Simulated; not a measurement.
**Molecular dynamics of MgH₇Cl₂O₁₂ (part 2 of 3)**

MgH₇Cl₂O₁₂ (defect cell, 22 atoms in the cell); DFT PBEsol, scalar-relativistic, plane waves, PAW, no spin polarisation; cutoff 420 eV, 2×2×2 k-mesh, Fermi–Dirac smearing of 0.05 eV. The structure derives from an entry of the Crystallography Open Database. It belongs to a series of runs on one base structure; here: dynamics from the start.

Geometry of the input (Å; fractional positions):
```
5.7401  -4.0008  0.0000
5.7401  4.0008  0.0000
-2.2542  0.0000  5.4917
Mg 0.0000  0.0000  0.0000
H  0.7240  0.3480  0.1210
H  0.6520  0.2760  0.8790
H  0.2760  0.6520  0.8790
H  0.3480  0.7240  0.1210
H  0.9750  0.7770  0.2220
H  0.0250  0.2230  0.7780
H  0.7770  0.9750  0.2220
Cl 0.2974  0.2974  0.3935
Cl 0.7026  0.7026  0.6065
O  0.1627  0.1627  0.3207
O  0.8373  0.8373  0.6793
O  0.1863  0.4779  0.3056
O  0.5221  0.8137  0.6944
O  0.8137  0.5221  0.6944
O  0.4779  0.1863  0.3056
O  0.3507  0.3507  0.6526
O  0.6493  0.6493  0.3474
O  0.7487  0.2513  0.0000
O  0.2513  0.7487  0.0000
O  0.8987  0.8987  0.2218
O  0.1013  0.1013  0.7782
```

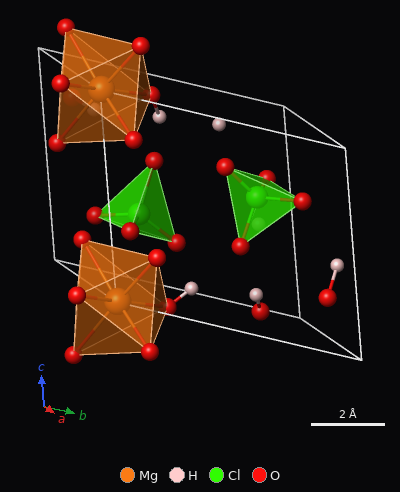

**Figure 1.** The geometry at step 67 of the log (polyhedral view of the cell of the calculation, seen slightly off an axis; polyhedra are completed across the faces of the cell).

### The program's output, continued
```
md step    41: t =    20.50 fs  T =  1350.0 K  F+E_penalty+E_count = -10853.29832306 eV  E_kin = 3.664626 eV  conserved = -10849.25056205 eV  (11 SCF iters)
md step    42: t =    21.00 fs  T =  1355.6 K  F+E_penalty+E_count = -10853.33497150 eV  E_kin = 3.679741 eV  conserved = -10849.25810824 eV  (13 SCF iters)
md step    43: t =    21.50 fs  T =  1618.3 K  F+E_penalty+E_count = -10854.11521707 eV  E_kin = 4.392850 eV  conserved = -10849.30972964 eV  (13 SCF iters)
md step    44: t =    22.00 fs  T =  1883.8 K  F+E_penalty+E_count = -10854.88596014 eV  E_kin = 5.113458 eV  conserved = -10849.34124844 eV  (14 SCF iters)
md step    45: t =    22.50 fs  T =  1966.4 K  F+E_penalty+E_count = -10855.11919622 eV  E_kin = 5.337581 eV  conserved = -10849.32931937 eV  (15 SCF iters)
md step    46: t =    23.00 fs  T =  1878.2 K  F+E_penalty+E_count = -10854.87962626 eV  E_kin = 5.098176 eV  conserved = -10849.30749742 eV  (14 SCF iters)
md step    47: t =    23.50 fs  T =  1704.7 K  F+E_penalty+E_count = -10854.41900792 eV  E_kin = 4.627277 eV  conserved = -10849.29705687 eV  (13 SCF iters)
md step    48: t =    24.00 fs  T =  1497.0 K  F+E_penalty+E_count = -10853.86779516 eV  E_kin = 4.063632 eV  conserved = -10849.29061267 eV  (13 SCF iters)
md step    49: t =    24.50 fs  T =  1285.2 K  F+E_penalty+E_count = -10853.30146240 eV  E_kin = 3.488579 eV  conserved = -10849.28274677 eV  (15 SCF iters)
md step    50: t =    25.00 fs  T =  1104.5 K  F+E_penalty+E_count = -10852.81790881 eV  E_kin = 2.998099 eV  conserved = -10849.27538436 eV  (16 SCF iters)
md step    51: t =    25.50 fs  T =   990.5 K  F+E_penalty+E_count = -10852.51606787 eV  E_kin = 2.688683 eV  conserved = -10849.27048272 eV  (10 SCF iters)
md step    52: t =    26.00 fs  T =   968.1 K  F+E_penalty+E_count = -10852.46463368 eV  E_kin = 2.627807 eV  conserved = -10849.26835837 eV  (9 SCF iters)
md step    53: t =    26.50 fs  T =  1047.7 K  F+E_penalty+E_count = -10852.69310955 eV  E_kin = 2.844028 eV  conserved = -10849.26882473 eV  (9 SCF iters)
md step    54: t =    27.00 fs  T =  1225.5 K  F+E_penalty+E_count = -10853.19217414 eV  E_kin = 3.326609 eV  conserved = -10849.27210290 eV  (8 SCF iters)
md step    55: t =    27.50 fs  T =  1481.6 K  F+E_penalty+E_count = -10853.90998416 eV  E_kin = 4.021740 eV  conserved = -10849.27905563 eV  (7 SCF iters)
md step    56: t =    28.00 fs  T =  1776.5 K  F+E_penalty+E_count = -10854.74105824 eV  E_kin = 4.822103 eV  conserved = -10849.29065789 eV  (6 SCF iters)
md step    57: t =    28.50 fs  T =  2048.0 K  F+E_penalty+E_count = -10855.51655663 eV  E_kin = 5.559100 eV  conserved = -10849.30627390 eV  (11 SCF iters)
md step    58: t =    29.00 fs  T =  2219.5 K  F+E_penalty+E_count = -10856.02271678 eV  E_kin = 6.024798 eV  conserved = -10849.32045260 eV  (15 SCF iters)
md step    59: t =    29.50 fs  T =  2234.1 K  F+E_penalty+E_count = -10856.09152085 eV  E_kin = 6.064472 eV  conserved = -10849.32122237 eV  (14 SCF iters)
md step    60: t =    30.00 fs  T =  2113.6 K  F+E_penalty+E_count = -10855.77195025 eV  E_kin = 5.737201 eV  conserved = -10849.30031940 eV  (16 SCF iters)
md step    61: t =    30.50 fs  T =  1981.0 K  F+E_penalty+E_count = -10855.41619269 eV  E_kin = 5.377406 eV  conserved = -10849.27665485 eV  (11 SCF iters)
md step    62: t =    31.00 fs  T =  1958.5 K  F+E_penalty+E_count = -10855.38965470 eV  E_kin = 5.316216 eV  conserved = -10849.28402910 eV  (13 SCF iters)
md step    63: t =    31.50 fs  T =  2025.0 K  F+E_penalty+E_count = -10855.62766155 eV  E_kin = 5.496649 eV  conserved = -10849.31342334 eV  (15 SCF iters)
md step    64: t =    32.00 fs  T =  2051.8 K  F+E_penalty+E_count = -10855.74518705 eV  E_kin = 5.569587 eV  conserved = -10849.32853232 eV  (15 SCF iters)
md step    65: t =    32.50 fs  T =  1965.6 K  F+E_penalty+E_count = -10855.52919580 eV  E_kin = 5.335542 eV  conserved = -10849.31690811 eV  (12 SCF iters)
md step    66: t =    33.00 fs  T =  1810.7 K  F+E_penalty+E_count = -10855.12011544 eV  E_kin = 4.915042 eV  conserved = -10849.29991987 eV  (13 SCF iters)
md step    67: t =    33.50 fs  T =  1662.2 K  F+E_penalty+E_count = -10854.73765377 eV  E_kin = 4.511850 eV  conserved = -10849.29417845 eV  (13 SCF iters)
md step    68: t =    34.00 fs  T =  1542.8 K  F+E_penalty+E_count = -10854.44127517 eV  E_kin = 4.188002 eV  conserved = -10849.29701520 eV  (14 SCF iters)
md step    69: t =    34.50 fs  T =  1429.3 K  F+E_penalty+E_count = -10854.15828502 eV  E_kin = 3.879787 eV  conserved = -10849.29930375 eV  (9 SCF iters)
md step    70: t =    35.00 fs  T =  1299.7 K  F+E_penalty+E_count = -10853.82274300 eV  E_kin = 3.527891 eV  conserved = -10849.29459316 eV  (17 SCF iters)
md step    71: t =    35.50 fs  T =  1166.5 K  F+E_penalty+E_count = -10853.47157946 eV  E_kin = 3.166400 eV  conserved = -10849.28595900 eV  (11 SCF iters)
md step    72: t =    36.00 fs  T =  1066.8 K  F+E_penalty+E_count = -10853.21056424 eV  E_kin = 2.895784 eV  conserved = -10849.27852905 eV  (11 SCF iters)
md step    73: t =    36.50 fs  T =  1036.2 K  F+E_penalty+E_count = -10853.13947871 eV  E_kin = 2.812662 eV  conserved = -10849.27471304 eV  (9 SCF iters)
md step    74: t =    37.00 fs  T =  1093.1 K  F+E_penalty+E_count = -10853.31041235 eV  E_kin = 2.967262 eV  conserved = -10849.27520184 eV  (9 SCF iters)
md step    75: t =    37.50 fs  T =  1233.2 K  F+E_penalty+E_count = -10853.71311707 eV  E_kin = 3.347470 eV  conserved = -10849.28058803 eV  (9 SCF iters)
md step    76: t =    38.00 fs  T =  1425.6 K  F+E_penalty+E_count = -10854.26591393 eV  E_kin = 3.869857 eV  conserved = -10849.29159408 eV  (8 SCF iters)
md step    77: t =    38.50 fs  T =  1611.9 K  F+E_penalty+E_count = -10854.80949114 eV  E_kin = 4.375550 eV  conserved = -10849.30736450 eV  (10 SCF iters)
md step    78: t =    39.00 fs  T =  1715.6 K  F+E_penalty+E_count = -10855.12939683 eV  E_kin = 4.656826 eV  conserved = -10849.32170891 eV  (12 SCF iters)
md step    79: t =    39.50 fs  T =  1680.6 K  F+E_penalty+E_count = -10855.05849213 eV  E_kin = 4.561874 eV  conserved = -10849.32084806 eV  (13 SCF iters)
md step    80: t =    40.00 fs  T =  1538.8 K  F+E_penalty+E_count = -10854.67213651 eV  E_kin = 4.177093 eV  conserved = -10849.29557730 eV  (16 SCF iters)
md step    81: t =    40.50 fs  T =  1431.6 K  F+E_penalty+E_count = -10854.37677763 eV  E_kin = 3.886018 eV  conserved = -10849.26944455 eV  (13 SCF iters)
md step    82: t =    41.00 fs  T =  1487.3 K  F+E_penalty+E_count = -10854.55724088 eV  E_kin = 4.037134 eV  conserved = -10849.27740518 eV  (13 SCF iters)
md step    83: t =    41.50 fs  T =  1675.7 K  F+E_penalty+E_count = -10855.12167437 eV  E_kin = 4.548754 eV  conserved = -10849.30710467 eV  (15 SCF iters)
md step    84: t =    42.00 fs  T =  1846.0 K  F+E_penalty+E_count = -10855.63691320 eV  E_kin = 5.010984 eV  conserved = -10849.33432281 eV  (15 SCF iters)
md step    85: t =    42.50 fs  T =  1849.8 K  F+E_penalty+E_count = -10855.68570465 eV  E_kin = 5.021342 eV  conserved = -10849.34552403 eV  (11 SCF iters)
md step    86: t =    43.00 fs  T =  1635.3 K  F+E_penalty+E_count = -10855.11087130 eV  E_kin = 4.439090 eV  conserved = -10849.32712298 eV  (13 SCF iters)
md step    87: t =    43.50 fs  T =  1304.6 K  F+E_penalty+E_count = -10854.19636405 eV  E_kin = 3.541172 eV  conserved = -10849.28877275 eV  (14 SCF iters)
md step    88: t =    44.00 fs  T =  1046.3 K  F+E_penalty+E_count = -10853.49313685 eV  E_kin = 2.840103 eV  conserved = -10849.26939917 eV  (14 SCF iters)
md step    89: t =    44.50 fs  T =   958.1 K  F+E_penalty+E_count = -10853.28021073 eV  E_kin = 2.600744 eV  conserved = -10849.28142999 eV  (11 SCF iters)
preconditioner: auto → LDOS  [metal: Δε(μ)=0.019 eV  Ē_g=15.903 eV  σ=0.050 eV  W_gap=0.10  n_scr=52 (ndim 8)  ℏωp=22.3 eV  f_vac=0.197  D(μ)=11.60/eV (n_scr^D=104)  β→1.0]
[...]
SCF iter  11: F=—  HF=-10853.384830 eV  |F-HF|=—  |Δ(HF+E_count)|=   8.21e-6  Δρ=1.04e-4  dr2=3.38e-5  ethr=6.14e-8  ⟨swp⟩=1.0  Hψ=495  notcnv=0
SCF iter  12: F=—  HF=-10853.384836 eV  |F-HF|=—  |Δ(HF+E_count)|=   6.11e-6  Δρ=1.02e-4  dr2=1.85e-5  ethr=3.28e-8  ⟨swp⟩=2.1  Hψ=677  notcnv=0
SCF iter  13: F=—  HF=-10853.384981 eV  |F-HF|=—  |Δ(HF+E_count)|=   1.45e-4  Δρ=3.65e-5  dr2=2.06e-6  ethr=1.79e-8  ⟨swp⟩=1.9  Hψ=606  notcnv=0
SCF iter  14: F=—  HF=-10853.384981 eV  |F-HF|=—  |Δ(HF+E_count)|=   5.95e-7  Δρ=2.56e-5  dr2=9.32e-7  ethr=2.00e-9  ⟨swp⟩=2.2  Hψ=745  notcnv=0
SCF iter  15: F=—  HF=-10853.384981 eV  |F-HF|=—  |Δ(HF+E_count)|=   9.66e-9  Δρ=1.65e-5  dr2=3.65e-7  ethr=9.05e-10  ⟨swp⟩=1.0  Hψ=495  notcnv=0
SCF iter  16: F=—  HF=-10853.384981 eV  |F-HF|=—  |Δ(HF+E_count)|=   1.47e-8  Δρ=6.28e-6  dr2=9.22e-8  ethr=3.54e-10  ⟨swp⟩=1.0  Hψ=495  notcnv=0
SCF iter  17: F=-10853.384981 eV  HF=-10853.384981 eV  |F-HF|=1.05e-8  |Δ(HF+E_count)|=   1.63e-9  Δρ=2.80e-6  dr2=1.97e-8  ethr=2.14e-11  ⟨swp⟩=3.5  Hψ=2074  notcnv=0
SCF 91 converged in 17 iterations: F = -10853.384981 eV  dr2 = 1.97e-8
md step    90: t =    45.00 fs  T =   985.8 K  F+E_penalty+E_count = -10853.38498138 eV  E_kin = 2.675852 eV  conserved = -10849.29744077 eV  (17 SCF iters)
```

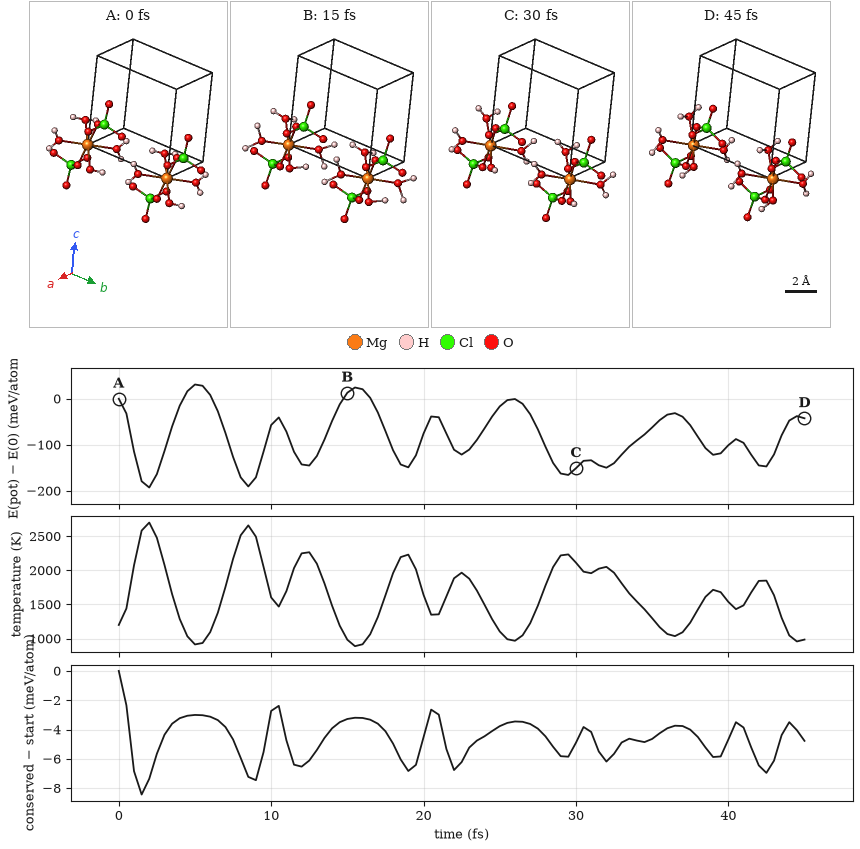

**Figure 2.** Frames of the molecular dynamics (ball-and-stick, simulation cell, seen slightly off an axis) above the curves, on which the letters mark them. The trajectory kept here has 91 frames over 45 fs. The temperature starts at 1200 K, ranges from 889 to 2701 K and averages 1545 K over the second half. The potential energy ends 42.5 meV/atom below its first value. The conserved quantity stays within 8.4 meV/atom. With the common drift removed, the root-mean-square displacement is 0.58 Å, and H7 has moved furthest (1.68 Å).

```
SCF converged after 17 iterations
Free energy (F): -10853.384981 eV
Harris-Foulkes:  -10853.384981 eV  (|F-HF|=1.05e-8)
Internal energy: -10853.284812 eV  (E = F + TS)
E sigma→0 (E₀):  -10853.334897 eV
Entropy (-TS):   -0.100169 eV (-4.553 meV/atom)
Fermi energy:    0.457065 eV
--- Per-component energies (eV) ---
  E_band       = -1108.259941
  E_kinetic    = 2603.257868
  E_local      = -9133.033159  (includes V_loc(G=0)·N_el)
  E_nonlocal   = 750.704051
  E_hartree    = 3300.236576
  E_xc         = -1164.193243
  E_vxc        = -1465.728147  (∫ρ·V_xc dr)
  E_paw        = -3402.816205  (= ΣΔE_a)
  E_vpaw       = -463.957263  (= ΣTr[D̂ρ^β])
  E_aug_tail   = 0.022288  (compensation charges beyond the density's cutoff)
  E_ewald      = -3808.102169
  E_core_change = 0.639181  (= ΣΔE_core)
  E_smearing   = -0.100169  (= −TS)
  E_closure    = -0.000000  (closes the sum)
  Σ components = -10853.384981   (vs F -10853.384981, Δ=0.00e0)
--- Forces (eV/Å), atoms counted from 1 ---
  atom   1  Mg     0.18154292     0.28109047    -0.47385988
  atom   2  H      0.69837060     3.44591928     5.22551883
  atom   3  H      2.47606158    -1.49277562     3.48896766
  atom   4  H      0.59773831     0.95766795     3.70726472
  atom   5  H      1.20062851    -2.66434003     2.11497113
  atom   6  H     -3.29566552     2.12086963     1.68527402
  atom   7  H     -2.99648835     3.12723057     2.19427513
  atom   8  H      2.84649926    -2.87805462    -0.89676343
  atom   9  Cl     1.32979578    -0.17054891    -7.61083561
  atom  10  Cl    -0.87066665    -0.03683002    -0.37314424
  atom  11  O     -0.59539780     0.24454645     0.17285223
  atom  12  O      2.30636146     0.21607023     0.39379654
  atom  13  O     -0.94971000     0.23998180     1.25202620
  atom  14  O     -0.39592686     0.12592029    -0.26829647
  atom  15  O     -0.12443623     0.20632596    -1.01184019
  atom  16  O     -0.29310304    -1.40861436     0.36667071
  atom  17  O      0.15062055     1.11939227     6.58482851
  atom  18  O     -0.03595208    -0.27314077     1.50193313
  atom  19  O     -3.21782118    -2.36591051    -8.86405037
  atom  20  O     -2.49887069     2.24453483    -5.95712213
  atom  21  O      0.87429841     0.13769455    -0.88442393
  atom  22  O      2.61206332    -3.17693524    -2.34816144
  max |Σ_I F_I| component: 1.19e-4 eV/Å
--- MD trajectory: 90 steps, t = 0.0 → 45.0 fs ---
  final state: T = 985.8 K   F+E_penalty+E_count = -10853.38498138 eV   E_kin = 2.675852 eV
  conserved energy: peak-to-peak 1.855e-1 eV (8.433e-3 eV/atom) over 45.0 fs
```

### Trajectory as extended XYZ (Å, eV, eV/Å), 10 of the 91 frames kept, from step=0 to step=90
```
22
Lattice="5.7401 -4.0008 0.0000 5.7401 4.0008 0.0000 -2.2542 0.0000 5.4917" Properties=species:S:1:pos:R:3:forces:R:3 step=0 time_fs=0.0 energy=-10852.44983 temperature=1200.0
Mg    0.0000    0.0000    0.0000    0.4516  -0.2994  -0.3825
H     5.8806   -1.5043    0.6645    2.0051   6.2047   8.8728
H     3.3454   -1.5043    4.8272   -2.0150   6.1520  -8.8901
H     3.3454    1.5043    4.8272   -1.8885  -6.0857  -8.8903
H     5.8806    1.5043    0.6645    2.0012  -6.1518   8.8415
H     9.5562   -0.7922    1.2191   -4.8812  -9.3080   0.4745
H    -0.3302    0.7922    4.2725    3.9516  10.7408  -0.3281
H     9.5562    0.7922    1.2191   -4.9345   9.2934   0.4254
Cl    2.5272    0.0000    2.1610   -0.5724  -0.0542   0.6467
Cl    6.6988    0.0000    3.3307    0.8847   0.4741  -0.5729
O     1.1449    0.0000    1.7612   -2.0605   0.0417  -0.4790
O     8.0811    0.0000    3.7305    2.0083  -0.0916   0.5152
O     3.1237    1.1666    1.6783    1.4354   2.1609  -1.0887
O     6.1023    1.1666    3.8134   -1.4141   1.9781   1.0342
O     6.1023   -1.1666    3.8134   -1.5070  -2.3849   1.1398
O     3.1237   -1.1666    1.6783    1.4456  -2.1298  -1.0242
O     2.5550    0.0000    3.5839    0.0496   0.0022   1.9671
O     6.6710    0.0000    1.9078   -0.1317  -0.0835  -2.1768
O     5.7401   -1.9900    0.0000   -0.0884 -11.9448   0.1126
O     5.7401    1.9900    0.0000   -0.2170  11.9316   0.1718
O     9.8173    0.0000    1.2180    9.4685   0.0449  -0.8781
O    -0.5913    0.0000    4.2736   -3.9909 -10.4905   0.5090
22
Lattice="5.7401 -4.0008 0.0000 5.7401 4.0008 0.0000 -2.2542 0.0000 5.4917" Properties=species:S:1:pos:R:3:forces:R:3 step=10 time_fs=5.0 energy=-10851.77094 temperature=914.3
Mg   -0.0004    0.0039    0.0093    0.0436   0.1929  -0.0333
H     6.0076   -1.2628    0.9621   -0.5703  -1.6197  -3.5472
H     3.4156   -1.4182    4.4216    0.2144  -1.6366   4.8260
H     3.2840    1.2660    4.6330    0.9462   2.9986   3.6770
H     5.9732    1.4654    1.0541   -0.6024   1.5510  -4.1641
H     9.2513   -1.0682    1.2515    1.5835   4.2460   0.1823
H    -0.1593    1.0657    4.5455   -1.6245  -4.4320  -1.1262
H     9.4398    1.0601    1.1454    0.6666  -4.7334   0.5793
Cl    2.5618   -0.0623    2.1558   -3.1784   7.0437  -7.8627
Cl    6.6866    0.0263    3.3668   -0.3745  -0.5275   0.2068
O     1.1691   -0.0453    1.7152   -0.6841  -0.1865   0.0370
O     8.0859    0.0338    3.7195    0.7500   0.2700   0.0186
O     3.1365    1.2169    1.6392    0.3731  -1.4522  -0.0531
O     6.0132    1.1898    3.8047   -0.2409   0.8077   0.4761
O     6.0846   -1.1735    3.8491   -0.5813  -0.8943   0.6396
O     3.1430   -1.1806    1.6709    3.3787  -4.8183  -1.8661
O     2.5469    0.0342    3.4824    0.6426  -0.1787   9.8073
O     6.6097   -0.0255    1.9028   -0.1764   0.1081  -1.8906
O     5.7366   -1.9656   -0.0069    0.4455   3.7239  -0.7760
O     5.7834    2.0550    0.0130   -0.3907  -5.6180   0.5110
O     9.8633   -0.0327    1.2686   -2.4056   0.4595  -0.6960
O    -0.6095   -0.0525    4.2970    1.7851   4.6957   1.0543
```

Timing: the PBEsol dynamics run behind this (22 atoms in its input) took 12 min on one thread of Intel Xeon Platinum 8259CL (Skylake/Cascade Lake), with a peak memory of 0.69 GiB. Launch command: `dft run input.yaml --threads 1 --pin off --max-ram 3072MiB --backend cpu --events-out ev --progress --plain --runs-dir out`. The host was shared, and the program was a development build.
